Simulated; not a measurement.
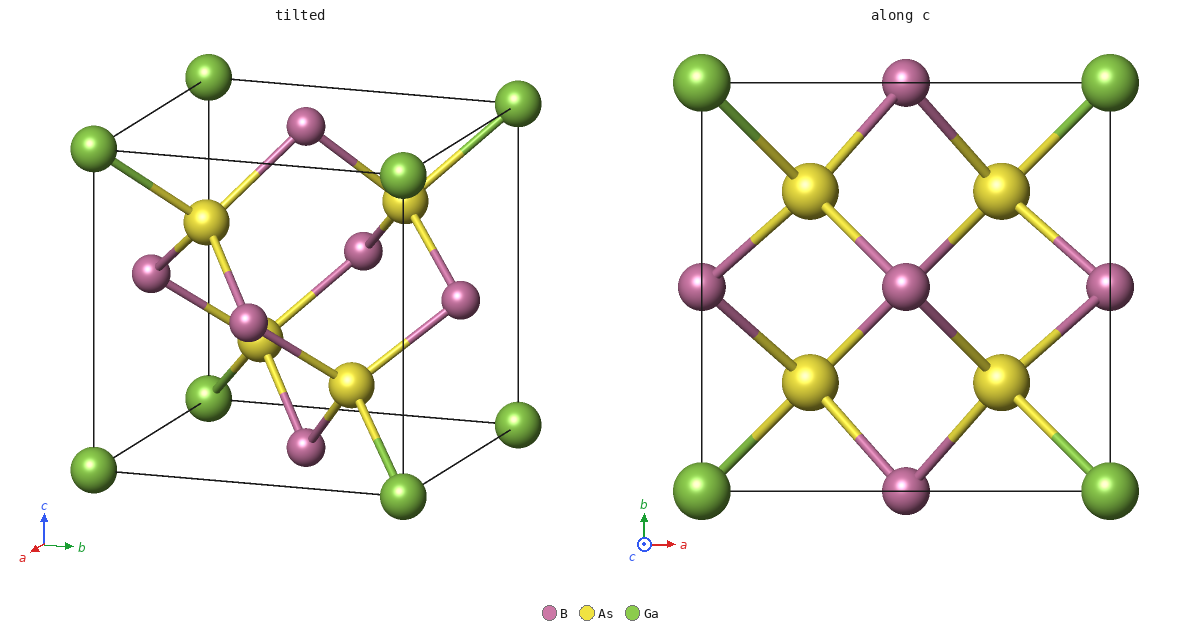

Structure drawing (ball-and-stick), viewed slightly off an axis and along the c axis. The conventional unit cell is drawn as a box.

GaB$_{3}$As$_{4}$, space group P-43m (No. 215), a = 5.021 Å, b = 5.021 Å, c = 5.021 Å, α = 90.00°, β = 90.00°, γ = 90.00°. The initial geometry was a structure type filled with these elements by a generator (whether the compound takes this form wasn't checked). Earlier steps of the study, as a rule a relaxation of our own, may have changed the cell and positions, so they can lie some per cent off the listed ones. A calculation with the program used it as input.

This one geometry was computed with an electronic-structure code (DFT, plane waves, PAW) at five levels of theory: PBE0, PBE with spin-orbit coupling, HSE06, r2SCAN and PBE. It was relaxed beforehand with r2SCAN.

Which level gives the highest pressure at this volume, and what does that say about its equilibrium volume?

Highest: PBE with spin-orbit coupling (2.3 GPa) and PBE (2.3 GPa), which points to the largest equilibrium volume. Lowest, with the smallest volume: PBE0 (-0.6 GPa) and HSE06 (-0.5 GPa). Levels within 0.5 GPa of each other can't be told apart.

How does the band gap change with the level of theory?

PBE with spin-orbit coupling: a gap of 0.44 eV, direct; PBE: a gap of 0.53 eV, direct; r2SCAN: a gap of 0.72 eV, direct; HSE06: a gap of 1.16 eV, direct; PBE0: a gap of 1.82 eV, direct.

Collect the results in a table.

| level | cutoff (eV) | k-mesh of the run's cell | gap (eV) | pressure (GPa) |
| --- | --- | --- | --- | --- |
| PBE0 | 420 | 4×4×4 | 1.82 | -0.6 |
| PBE with spin-orbit coupling | 420 | 6×6×6 | 0.44 | 2.3 |
| HSE06 | 420 | 4×4×4 | 1.16 | -0.5 |
| r2SCAN | 500 | 6×6×6 | 0.72 | 0.0 |
| PBE | 420 | 6×6×6 | 0.53 | 2.3 |

Gaps are taken on the k-mesh, the band path or extra points of each run.

Time and hardware: 5 timed runs behind this (inputs of 8 atoms) took 7 to 95 s of wall time each (median 26 s), on 4 threads of Intel Xeon Platinum 8488C (Sapphire Rapids). Among them: r2SCAN single point, 7 s; PBE band structure, 7.5 s; HSE06 single point, 79 s; PBE0 single point, 95 s. Launch command: `dft run input.yaml --threads 4 --pin off --max-ram 6451MiB --backend cpu --events-out ev --progress --plain --runs-dir out`. The times give a sense of scale, and aren't a controlled comparison. The hosts were shared, and the program was a development build.
